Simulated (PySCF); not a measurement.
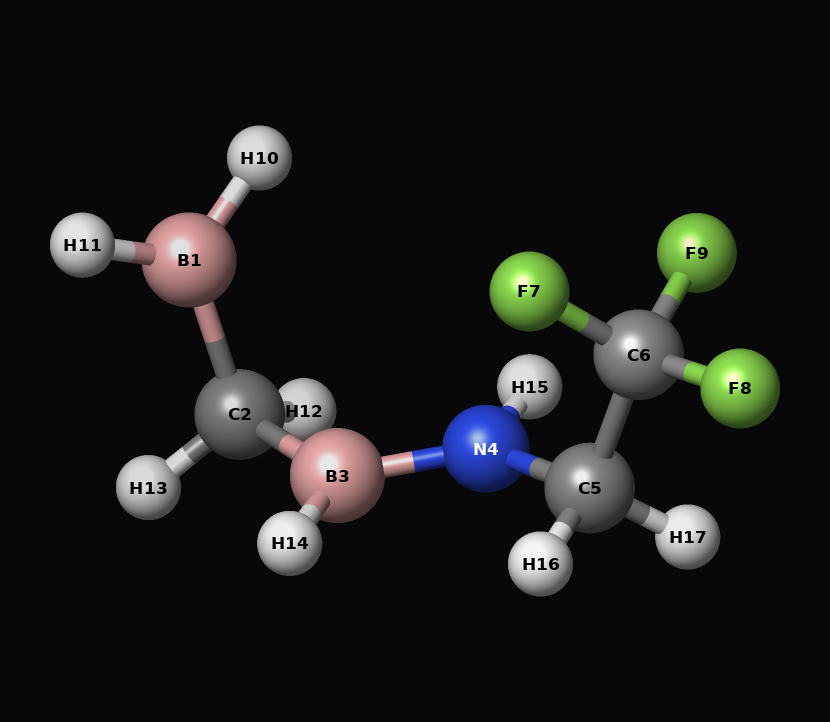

Computed geometry: GFN2-xTB optimisation. No frequency run is at hand to confirm it as a minimum. Electric field gradients from the ground-state density, PBE0/pcSseg-1 (PySCF 2.14.0), non-relativistic apart from any core potentials.

Give the largest field-gradient component, the quadrupole coupling constant and the asymmetry for 11B at B1 (Q = 40.59 mb), 11B at B3 (Q = 40.59 mb), 14N at N4 (Q = 20.44 mb).

```
atom  V_zz (a.u.)  e²qQ/h (MHz)     η
  B1        0.625          5.96  0.03
  B3        0.417          3.98  0.15
  N4       −0.683         −3.28  0.82
```

The geometry is semi-empirical. Around B such bond lengths and angles can be off by a tenth of an ångström or more and by several degrees, and values that hang on the shape move with them.

Time and hardware: the PBE0/pcSseg-1 NMR shielding run behind this (17 atoms in its input) took 29 s (wall time) on one thread of Intel Xeon Platinum 8488C, with a peak memory of 0.84 GiB. The host was shared with other jobs.
